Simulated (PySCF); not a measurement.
**CH3B2Br2F: core binding energies at several levels of theory**

Aim: compute the core binding energies of CH3B2Br2F (`FB(Br)CBBr`) at several levels, and see how far they spread and what each costs.

Computed with PySCF 2.14.0, with density-fitted response routines of our own, on a single molecule in the gas phase. Atoms count from 0, in the outputs and in this text.

**1. Starting geometry**

9 atoms, charge 0, multiplicity 1; geometry from: GFN2-xTB. The atoms were then displaced at random by about 0.01 Å, so the start is not that level's minimum.

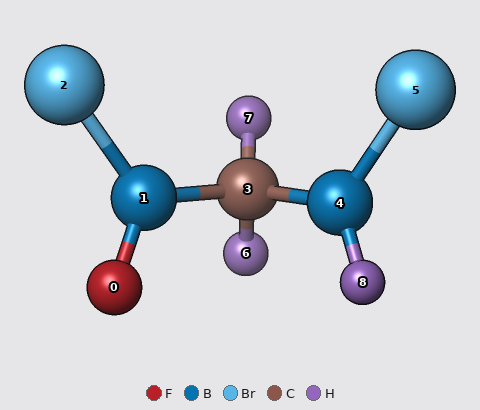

The starting geometry (fluorine red, boron blue, bromine blue, carbon brown, hydrogen purple), atoms numbered; sticks join atoms by distance.

**2. Geometry optimisation at PBE0-D3(BJ)/def2-SVP**

Job settings and geometry (Å):

```
{"job": {"xc": "PBE0", "basis": "def2-SVP", "d3": "d3bj", "grid": 1, "shake": 0.01, "kind": "geom"}, "charge": 0, "multiplicity": 1}
F     -2.067700    -0.308770     0.695450
B     -1.251000     0.380950    -0.071060
Br    -1.709730     2.171080    -0.432220
C      0.107510    -0.311470    -0.594340
B      1.120260    -0.416160     0.580250
Br     2.558970     0.765500     0.679420
H     -0.182780    -1.330960    -0.899180
H      0.495350     0.226280    -1.457480
H      0.986930    -1.193610     1.465440
```

Started as:

```
$ OMP_NUM_THREADS=1 python probes_run.py task.json out
```

The driver reads the jobs from task.json and runs them one after another.

Output:

```text
step   0  E = -5336.34152689  max force = 0.022087
step   1  E = -5336.34318057  max force = 0.007989
step   2  E = -5336.34374101  max force = 0.002927
step   3  E = -5336.34390422  max force = 0.002749
step   4  E = -5336.34404007  max force = 0.001562
step   5  E = -5336.34410005  max force = 0.000895
step   6  E = -5336.34415580  max force = 0.002474
step   7  E = -5336.34421908  max force = 0.002745
step   8  E = -5336.34424358  max force = 0.001015
step   9  E = -5336.34424457  max force = 0.000162
optimisation converged
```

Wall time 2.4 min (1 thread of Arm Neoverse N1, shared host); peak memory 0.57 GiB.

Step by step:

```
step  energy from step 0 (eV)  largest force component (eV/Å)
   0                   0.0000                          1.1358
   1                  -0.0450                          0.4108
   2                  -0.0602                          0.1505
   3                  -0.0647                          0.1414
   4                  -0.0684                          0.0803
   5                  -0.0700                          0.0460
   6                  -0.0715                          0.1272
   7                  -0.0733                          0.1412
   8                  -0.0739                          0.0522
   9                  -0.0740                          0.0083
```

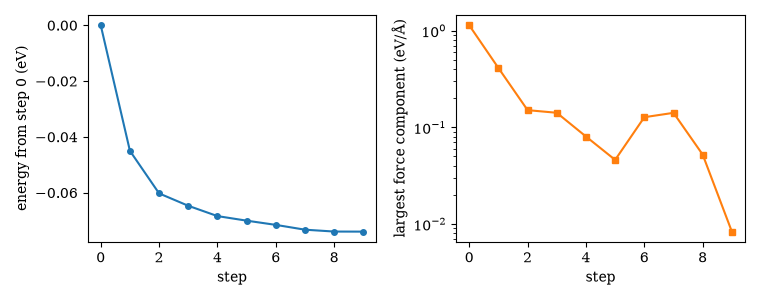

Energy and force, step by step.

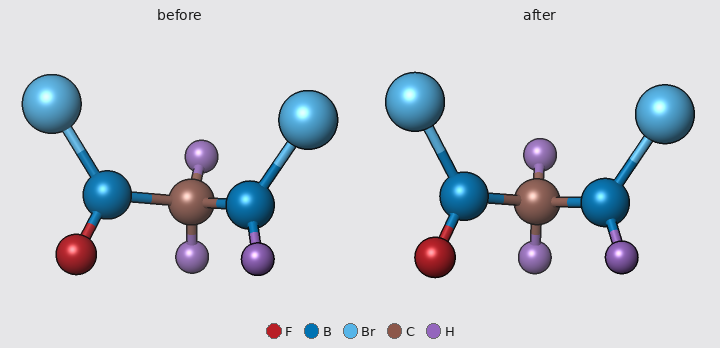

The geometry before (left) and after (right).

Distances of close pairs at the start and the end, largest changes first:

```
  bond  before (Å)  after (Å)  change (Å)
 B1–C3       1.612      1.562      -0.050
B4–Br5       1.864      1.904      +0.039
B1–Br2       1.883      1.915      +0.032
 B4–H8       1.186      1.205      +0.019
 C3–H7       1.088      1.097      +0.009
 C3–B4       1.554      1.558      +0.004
 F0–B1       1.315      1.318      +0.002
 C3–H6       1.103      1.104      +0.001
```

The end geometry stands in the next job.

```
                         at the end point                value
  point group (found at 0.08 Å tolerance)                   C1
rotational constants (GHz, main isotopes)  2.454, 0.568, 0.482
                        dipole moment (D)                 1.47
```

**3. X-ray photoelectron lines: SCAN, X2C**

Job settings and geometry (Å):

```
{"job": {"kind": "xps"}, "charge": 0, "multiplicity": 1}
F     -1.993683    -0.361508     0.898676
B     -1.202276     0.369340     0.139884
Br    -1.521564     2.257358     0.111984
C     -0.029438    -0.294631    -0.649355
B      1.147657    -0.448288     0.360287
Br     2.625507     0.751419     0.338533
H     -0.375263    -1.305879    -0.926795
H      0.244272     0.300996    -1.529449
H      1.158722    -1.291903     1.220067
```

Level: delta-SCF UKS SCAN, pcX-2 on the ionised atom, pcseg-1 elsewhere, spin-free X2C.

Output:

```text
ground state, core basis on atom 0 (F), 156 functions
  cycle   1  E = -5386.86311763  |g| = 6.57e-01
  cycle   2  E = -5386.74352802  |g| = 1.11e+00
  cycle   3  E = -5386.93641694  |g| = 1.71e-01
  cycle   4  E = -5386.94231273  |g| = 3.02e-02
  cycle   5  E = -5386.94249623  |g| = 9.42e-03
  cycle   6  E = -5386.94251297  |g| = 3.21e-03
  cycle   7  E = -5386.94251398  |g| = 1.77e-03
  cycle   8  E = -5386.94251604  |g| = 2.84e-04
  E(ground) = -5387.23427533 Eh
hole in F 1s of atom 0
  cycle   1  E = -5360.55367588  |g| = 2.58e+00
  cycle   2  E = -5359.84459260  |g| = 2.33e+00
  cycle   3  E = -5361.10626347  |g| = 6.93e-01
  cycle   4  E = -5361.26779945  |g| = 5.29e-01
  cycle   5  E = -5361.43787887  |g| = 1.17e-01
  cycle   6  E = -5361.44566979  |g| = 5.69e-02
  cycle   7  E = -5361.44753552  |g| = 1.88e-02
  cycle   8  E = -5361.44775073  |g| = 4.62e-03
  cycle   9  E = -5361.44776664  |g| = 1.49e-03
  cycle  10  E = -5361.44776861  |g| = 4.00e-04
  E(ion) = -5361.74498761 Eh   <S^2> = 0.7563   hole on atom = 1.000   binding energy = 693.599 eV
ground state, core basis on atom 1 (B), 156 functions
  cycle   1  E = -5386.89341849  |g| = 1.25e-01
  cycle   2  E = -5386.88840080  |g| = 2.11e-01
  cycle   3  E = -5386.89560775  |g| = 1.09e-02
  cycle   4  E = -5386.89561343  |g| = 7.42e-03
  cycle   5  E = -5386.89563041  |g| = 8.52e-04
  cycle   6  E = -5386.89562954  |g| = 3.25e-04
  E(ground) = -5387.18783921 Eh
hole in B 1s of atom 1
  cycle   1  E = -5379.17154586  |g| = 1.17e+00
  cycle   2  E = -5376.41398534  |g| = 2.34e+00
  cycle   3  E = -5379.41813758  |g| = 4.84e-01
  cycle   4  E = -5379.46200142  |g| = 4.45e-01
  cycle   5  E = -5379.58040719  |g| = 1.29e-01
  cycle   6  E = -5379.58810492  |g| = 4.83e-02
  cycle   7  E = -5379.58861792  |g| = 2.70e-02
  cycle   8  E = -5379.58912240  |g| = 1.21e-02
  cycle   9  E = -5379.58922781  |g| = 3.40e-03
  cycle  10  E = -5379.58925123  |g| = 2.85e-03
  cycle  11  E = -5379.58926163  |g| = 1.05e-03
  cycle  12  E = -5379.58926190  |g| = 4.01e-04
  E(ion) = -5379.87939994 Eh   <S^2> = 0.8827   hole on atom = 1.000   binding energy = 198.873 eV
ground state, core basis on atom 3 (C), 156 functions
  cycle   1  E = -5386.89680634  |g| = 5.80e-02
  cycle   2  E = -5386.89670624  |g| = 2.69e-02
  cycle   3  E = -5386.89668929  |g| = 2.82e-02
  cycle   4  E = -5386.89687630  |g| = 3.06e-03
  cycle   5  E = -5386.89688259  |g| = 4.36e-04
  E(ground) = -5387.18695624 Eh
hole in C 1s of atom 3
  cycle   1  E = -5375.64851024  |g| = 1.51e+00
  cycle   2  E = -5374.72844390  |g| = 1.92e+00
  cycle   3  E = -5376.08481053  |g| = 4.68e-01
  cycle   4  E = -5376.13816511  |g| = 3.55e-01
  cycle   5  E = -5376.21570402  |g| = 5.48e-02
  cycle   6  E = -5376.21685937  |g| = 2.33e-02
  cycle   7  E = -5376.21714441  |g| = 9.83e-03
  cycle   8  E = -5376.21718644  |g| = 2.50e-03
  cycle   9  E = -5376.21718936  |g| = 1.67e-03
  cycle  10  E = -5376.21719254  |g| = 5.75e-04
  cycle  11  E = -5376.21719229  |g| = 1.48e-04
  E(ion) = -5376.50445343 Eh   <S^2> = 0.7657   hole on atom = 1.000   binding energy = 290.686 eV
ground state, core basis on atom 4 (B), 156 functions
  cycle   1  E = -5386.89076755  |g| = 5.09e-02
  cycle   2  E = -5386.89035502  |g| = 4.48e-02
  cycle   3  E = -5386.89085555  |g| = 2.20e-02
  cycle   4  E = -5386.89101303  |g| = 3.38e-03
  cycle   5  E = -5386.89101156  |g| = 8.25e-04
  cycle   6  E = -5386.89100943  |g| = 1.81e-04
  E(ground) = -5387.18270482 Eh
hole in B 1s of atom 4
  cycle   1  E = -5379.21495385  |g| = 1.17e+00
  cycle   2  E = -5376.63510649  |g| = 2.20e+00
  cycle   3  E = -5379.47575067  |g| = 4.80e-01
  cycle   4  E = -5379.59799853  |g| = 2.60e-01
  cycle   5  E = -5379.63023877  |g| = 1.46e-01
  cycle   6  E = -5379.64324197  |g| = 3.67e-02
  cycle   7  E = -5379.64350475  |g| = 3.54e-02
  cycle   8  E = -5379.64470611  |g| = 1.40e-02
  cycle   9  E = -5379.64489573  |g| = 8.14e-03
  cycle  10  E = -5379.64502208  |g| = 5.51e-03
  cycle  11  E = -5379.64505707  |g| = 2.87e-03
  cycle  12  E = -5379.64506343  |g| = 1.22e-03
  cycle  13  E = -5379.64506503  |g| = 5.94e-04
  cycle  14  E = -5379.64506414  |g| = 2.35e-04
  E(ion) = -5379.93354365 Eh   <S^2> = 0.9422   hole on atom = 1.000   binding energy = 197.260 eV
```

Run time: 40 s. Hardware: 1 thread of Arm Neoverse N1, shared host; peak memory 0.52 GiB.

Binding energies by hole, beside the orbital energy of the ground state; the difference holds orbital relaxation and, for a density functional, its self-interaction error:

```
     hole  stands for               environment          ΔSCF (eV)  −ε (eV)   ⟨S²⟩
F1s on F0          F0      fluorine bonded to B             693.60    667.7  0.756
B1s on B1          B1  boron bonded to C, Br, F  198.87 (doubtful)    183.3  0.883
C1s on C3          C3     sp3 CH2 bonded to 2 B             290.69    273.7  0.766
B1s on B4          B4  boron bonded to C, Br, H  197.26 (doubtful)    182.0  0.942
```

Doubtful: the ion did not converge, its hole moved, or its ⟨S²⟩ is well above 0.75.

**4. Core holes by ΔSCF: B3LYP, X2C**

Settings changed since step 3:

```diff
@@ -1,2 +1,2 @@
-{"job": {"kind": "xps"}, "charge": 0, "multiplicity": 1}
+{"job": {"kind": "xps", "xc": "B3LYP"}, "charge": 0, "multiplicity": 1}
 F     -1.993683    -0.361508     0.898676
```

With the program's defaults for keys left out, this is: delta-SCF UKS B3LYP, pcX-2 on the ionised atom, pcseg-1 elsewhere, spin-free X2C.

Output:

```text
ground state, core basis on atom 0 (F), 156 functions
  cycle   1  E = -5387.05374148  |g| = 6.04e-01
  cycle   2  E = -5386.98201680  |g| = 9.30e-01
  cycle   3  E = -5387.12236705  |g| = 1.10e-01
  cycle   4  E = -5387.12481804  |g| = 2.20e-02
  cycle   5  E = -5387.12491872  |g| = 5.92e-03
  cycle   6  E = -5387.12493429  |g| = 9.28e-04
  cycle   7  E = -5387.12493427  |g| = 4.70e-04
  E(ground) = -5387.13166435 Eh
hole in F 1s of atom 0
  cycle   1  E = -5360.74661005  |g| = 2.60e+00
  cycle   2  E = -5360.59867783  |g| = 2.16e+00
  cycle   3  E = -5361.54314199  |g| = 4.30e-01
  cycle   4  E = -5361.55102425  |g| = 3.93e-01
  cycle   5  E = -5361.64753777  |g| = 3.62e-02
  cycle   6  E = -5361.64796132  |g| = 2.58e-02
  cycle   7  E = -5361.64834204  |g| = 4.10e-03
  cycle   8  E = -5361.64835173  |g| = 1.48e-03
  cycle   9  E = -5361.64835384  |g| = 3.17e-04
  E(ion) = -5361.65527120 Eh   <S^2> = 0.7544   hole on atom = 1.000   binding energy = 693.248 eV
ground state, core basis on atom 1 (B), 156 functions
  cycle   1  E = -5387.07322676  |g| = 8.11e-02
  cycle   2  E = -5387.07185892  |g| = 1.19e-01
  cycle   3  E = -5387.07411689  |g| = 6.84e-03
  cycle   4  E = -5387.07412338  |g| = 3.42e-03
  cycle   5  E = -5387.07412450  |g| = 3.33e-04
  E(ground) = -5387.08172636 Eh
hole in B 1s of atom 1
  cycle   1  E = -5379.33494931  |g| = 1.18e+00
  cycle   2  E = -5376.86829284  |g| = 2.22e+00
  cycle   3  E = -5379.59867149  |g| = 4.73e-01
  cycle   4  E = -5379.72526089  |g| = 2.30e-01
  cycle   5  E = -5379.74572878  |g| = 1.30e-01
  cycle   6  E = -5379.75389581  |g| = 1.94e-02
  cycle   7  E = -5379.75404292  |g| = 9.77e-03
  cycle   8  E = -5379.75410661  |g| = 3.82e-03
  cycle   9  E = -5379.75412435  |g| = 1.63e-03
  cycle  10  E = -5379.75412968  |g| = 9.12e-04
  cycle  11  E = -5379.75412822  |g| = 4.83e-04
  E(ion) = -5379.76174247 Eh   <S^2> = 0.7825   hole on atom = 1.000   binding energy = 199.187 eV
ground state, core basis on atom 3 (C), 156 functions
  cycle   1  E = -5387.07307378  |g| = 4.37e-02
  cycle   2  E = -5387.07299589  |g| = 2.70e-02
  cycle   3  E = -5387.07306036  |g| = 2.02e-02
  cycle   4  E = -5387.07313495  |g| = 1.66e-03
  cycle   5  E = -5387.07313715  |g| = 1.59e-04
  E(ground) = -5387.08059898 Eh
hole in C 1s of atom 3
  cycle   1  E = -5375.82927998  |g| = 1.52e+00
  cycle   2  E = -5375.17458022  |g| = 1.79e+00
  cycle   3  E = -5376.31877823  |g| = 3.61e-01
  cycle   4  E = -5376.35425292  |g| = 2.47e-01
  cycle   5  E = -5376.39045588  |g| = 3.05e-02
  cycle   6  E = -5376.39090727  |g| = 7.84e-03
  cycle   7  E = -5376.39094201  |g| = 3.11e-03
  cycle   8  E = -5376.39094761  |g| = 8.90e-04
  cycle   9  E = -5376.39094760  |g| = 4.25e-04
  E(ion) = -5376.39837613 Eh   <S^2> = 0.7588   hole on atom = 1.000   binding energy = 290.678 eV
ground state, core basis on atom 4 (B), 156 functions
  cycle   1  E = -5387.06919809  |g| = 3.36e-02
  cycle   2  E = -5387.06916828  |g| = 1.66e-02
  cycle   3  E = -5387.06920197  |g| = 1.27e-02
  cycle   4  E = -5387.06925462  |g| = 1.62e-03
  cycle   5  E = -5387.06925576  |g| = 2.54e-04
  E(ground) = -5387.07660850 Eh
hole in B 1s of atom 4
  cycle   1  E = -5379.37872275  |g| = 1.17e+00
  cycle   2  E = -5376.97843780  |g| = 2.14e+00
  cycle   3  E = -5379.65649290  |g| = 4.69e-01
  cycle   4  E = -5379.79367815  |g| = 1.63e-01
  cycle   5  E = -5379.80146084  |g| = 1.17e-01
  cycle   6  E = -5379.80967287  |g| = 1.89e-02
  cycle   7  E = -5379.80988175  |g| = 8.39e-03
  cycle   8  E = -5379.80994164  |g| = 4.03e-03
  cycle   9  E = -5379.80996812  |g| = 2.03e-03
  cycle  10  E = -5379.80998191  |g| = 1.22e-03
  cycle  11  E = -5379.80998623  |g| = 6.54e-04
  cycle  12  E = -5379.80998560  |g| = 2.42e-04
  E(ion) = -5379.81735595 Eh   <S^2> = 0.7947   hole on atom = 1.000   binding energy = 197.534 eV
```

It took 75 s on 1 thread of Arm Neoverse N1, shared host; peak memory 0.68 GiB.

The holes in one table. −ε is the ground-state orbital energy:

```
     hole  stands for               environment  ΔSCF (eV)  −ε (eV)   ⟨S²⟩
F1s on F0          F0      fluorine bonded to B     693.25    673.1  0.754
B1s on B1          B1  boron bonded to C, Br, F     199.19    186.9  0.783
C1s on C3          C3     sp3 CH2 bonded to 2 B     290.68    277.0  0.759
B1s on B4          B4  boron bonded to C, Br, H     197.53    185.6  0.795
```

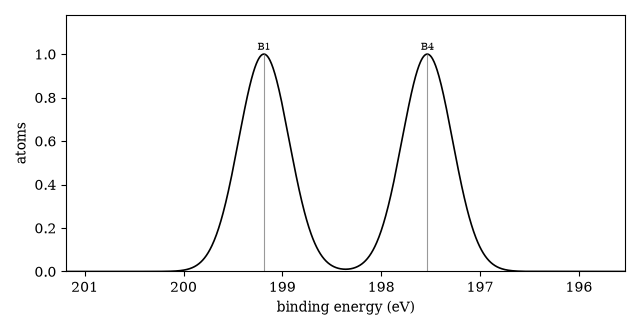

The B1s photoelectron lines, weighted by the number of atoms. Lines are broadened to a width of 0.60 eV (Gaussian).

**5. X-ray photoelectron lines: PBE0, X2C**

Settings changed since step 4:

```diff
@@ -1,2 +1,2 @@
-{"job": {"kind": "xps", "xc": "B3LYP"}, "charge": 0, "multiplicity": 1}
+{"job": {"kind": "xps", "xc": "PBE0"}, "charge": 0, "multiplicity": 1}
 F     -1.993683    -0.361508     0.898676
```

Level: delta-SCF UKS PBE0, pcX-2 on the ionised atom, pcseg-1 elsewhere, spin-free X2C.

Output:

```text
ground state, core basis on atom 0 (F), 156 functions
  cycle   1  E = -5386.17958923  |g| = 5.50e-01
  cycle   2  E = -5386.13551065  |g| = 7.92e-01
  cycle   3  E = -5386.23871677  |g| = 8.60e-02
  cycle   4  E = -5386.24018341  |g| = 2.03e-02
  cycle   5  E = -5386.24027334  |g| = 4.81e-03
  cycle   6  E = -5386.24028122  |g| = 8.04e-04
  cycle   7  E = -5386.24028251  |g| = 4.33e-04
  E(ground) = -5386.24554886 Eh
hole in F 1s of atom 0
  cycle   1  E = -5359.87953568  |g| = 2.60e+00
  cycle   2  E = -5359.88537419  |g| = 2.03e+00
  cycle   3  E = -5360.71322574  |g| = 3.65e-01
  cycle   4  E = -5360.72513794  |g| = 3.08e-01
  cycle   5  E = -5360.78414948  |g| = 2.69e-02
  cycle   6  E = -5360.78442220  |g| = 1.69e-02
  cycle   7  E = -5360.78458160  |g| = 2.76e-03
  cycle   8  E = -5360.78458569  |g| = 9.75e-04
  cycle   9  E = -5360.78458746  |g| = 2.55e-04
  E(ion) = -5360.79005155 Eh   <S^2> = 0.7549   hole on atom = 1.000   binding energy = 692.679 eV
ground state, core basis on atom 1 (B), 156 functions
  cycle   1  E = -5386.18828296  |g| = 9.56e-02
  cycle   2  E = -5386.18689171  |g| = 1.26e-01
  cycle   3  E = -5386.18940821  |g| = 9.41e-03
  cycle   4  E = -5386.18942171  |g| = 3.08e-03
  cycle   5  E = -5386.18942659  |g| = 2.73e-04
  E(ground) = -5386.19543882 Eh
hole in B 1s of atom 1
  cycle   1  E = -5378.47310258  |g| = 1.18e+00
  cycle   2  E = -5376.22677757  |g| = 2.10e+00
  cycle   3  E = -5378.73202756  |g| = 4.77e-01
  cycle   4  E = -5378.87209419  |g| = 1.83e-01
  cycle   5  E = -5378.88304014  |g| = 1.20e-01
  cycle   6  E = -5378.88986224  |g| = 1.87e-02
  cycle   7  E = -5378.89001561  |g| = 9.13e-03
  cycle   8  E = -5378.89007967  |g| = 4.28e-03
  cycle   9  E = -5378.89010772  |g| = 1.81e-03
  cycle  10  E = -5378.89011867  |g| = 1.04e-03
  cycle  11  E = -5378.89012203  |g| = 4.98e-04
  E(ion) = -5378.89614403 Eh   <S^2> = 0.7980   hole on atom = 1.000   binding energy = 198.624 eV
ground state, core basis on atom 3 (C), 156 functions
  cycle   1  E = -5386.18799458  |g| = 5.90e-02
  cycle   2  E = -5386.18795003  |g| = 2.34e-02
  cycle   3  E = -5386.18794318  |g| = 2.44e-02
  cycle   4  E = -5386.18804320  |g| = 1.15e-03
  cycle   5  E = -5386.18804931  |g| = 1.20e-04
  E(ground) = -5386.19390075 Eh
hole in C 1s of atom 3
  cycle   1  E = -5374.96113999  |g| = 1.52e+00
  cycle   2  E = -5374.47692986  |g| = 1.66e+00
  cycle   3  E = -5375.46229654  |g| = 3.34e-01
  cycle   4  E = -5375.49833818  |g| = 2.02e-01
  cycle   5  E = -5375.52199335  |g| = 2.57e-02
  cycle   6  E = -5375.52231940  |g| = 5.31e-03
  cycle   7  E = -5375.52233607  |g| = 2.54e-03
  cycle   8  E = -5375.52233909  |g| = 9.29e-04
  cycle   9  E = -5375.52234101  |g| = 3.71e-04
  E(ion) = -5375.52815323 Eh   <S^2> = 0.7615   hole on atom = 1.000   binding energy = 290.230 eV
ground state, core basis on atom 4 (B), 156 functions
  cycle   1  E = -5386.18413825  |g| = 4.64e-02
  cycle   2  E = -5386.18413495  |g| = 1.62e-02
  cycle   3  E = -5386.18415591  |g| = 1.38e-02
  cycle   4  E = -5386.18421025  |g| = 1.41e-03
  cycle   5  E = -5386.18421091  |g| = 1.76e-04
  E(ground) = -5386.18994862 Eh
hole in B 1s of atom 4
  cycle   1  E = -5378.51571310  |g| = 1.17e+00
  cycle   2  E = -5376.31131876  |g| = 2.03e+00
  cycle   3  E = -5378.78751389  |g| = 4.73e-01
  cycle   4  E = -5378.93381979  |g| = 1.32e-01
  cycle   5  E = -5378.93815745  |g| = 1.04e-01
  cycle   6  E = -5378.94467389  |g| = 1.80e-02
  cycle   7  E = -5378.94491720  |g| = 7.88e-03
  cycle   8  E = -5378.94499742  |g| = 5.00e-03
  cycle   9  E = -5378.94505980  |g| = 2.61e-03
  cycle  10  E = -5378.94509037  |g| = 1.43e-03
  cycle  11  E = -5378.94509913  |g| = 5.90e-04
  cycle  12  E = -5378.94509907  |g| = 2.20e-04
  E(ion) = -5378.95084163 Eh   <S^2> = 0.8221   hole on atom = 1.000   binding energy = 196.986 eV
```

Wall time 73 s (1 thread of Arm Neoverse N1, shared host); peak memory 0.72 GiB.

Binding energies by hole, beside the orbital energy of the ground state; the difference holds orbital relaxation and, for a density functional, its self-interaction error:

```
     hole  stands for               environment  ΔSCF (eV)  −ε (eV)   ⟨S²⟩
F1s on F0          F0      fluorine bonded to B     692.68    675.5  0.755
B1s on B1          B1  boron bonded to C, Br, F     198.62    187.9  0.798
C1s on C3          C3     sp3 CH2 bonded to 2 B     290.23    278.5  0.762
B1s on B4          B4  boron bonded to C, Br, H     196.99    186.6  0.822
```

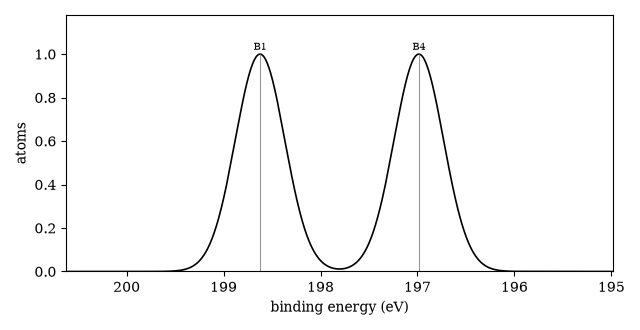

The B1s photoelectron lines, weighted by the number of atoms. Lines are broadened to a width of 0.60 eV (Gaussian).

(Continued in part 2 of 3.)
